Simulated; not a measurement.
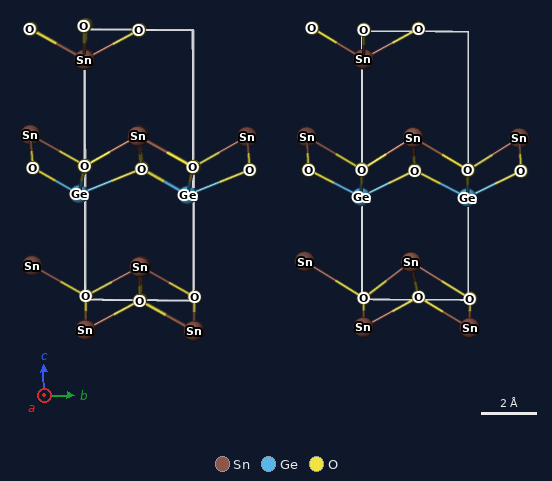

Two geometries of a crystal of Sn$_{3}$GeO$_{4}$ (a generated structure, set up in P1) (coarse preliminary run), drawn at one scale. One is the start of a relaxation, the other its converged end. Style: ball-and-stick. Shown: the cell of the calculation, along the a axis.

Theory: DFT PBE, scalar-relativistic, plane waves, PAW. (plane-wave cutoff 420 eV; k-point mesh 4 × 4 × 2; occupations gaussian; smearing width 0.1 eV; no spin polarisation; cell and atoms relaxed; force threshold 0.025 eV/Å; at most 60 steps)

Q: Which of the two is the end point?

A: The left one is the relaxed one. The energy falls by 0.492 eV per cell of the calculation in 7 accepted moves (8 points after the start). Largest force component: 1.7 eV/Å at the start, 0.0089 eV/Å at the end. Pressure: −2.11 GPa at the start and 0.02 GPa at the end. The SCF was repeated once at an unchanged geometry on a basis and grid sized afresh for the cell, which shifted the energy by 1.8 meV per cell of the calculation at most. The atom that moves furthest relative to the cell is a Sn atom (0.29 Å along [2 3 −1]). By element the largest moves are Sn 0.29 Å, Ge 0.19 Å, O 0.18 Å. Cell: a 3.822 → 3.688 Å (−3.5 %), b 3.904 → 3.983 Å (+2.0 %), c 9.857 → 9.933 Å (+0.8 %), α 90.3° → 90.7°, β 89.6° → 90.1°, γ 88.7° → 89.9°. Volume −0.8 %. Among the contacts that change: O–Sn 2.579 → 2.273 Å, Ge–O 2.205 → 2.480 Å, Ge–O 2.164 → 1.942 Å, O–Sn 2.416 → 2.226 Å. Among the angles between lasting bonds that change: O–Sn–O 60.8° → 74.3°, O–Sn–O 109.5° → 122.2°, Sn–O–Sn 109.5° → 122.2°. The space group stays P1 (No. 1). The run took 2.3 min on 1 thread of Arm Neoverse V2, with other jobs on the host, peak memory 0.44 GiB.
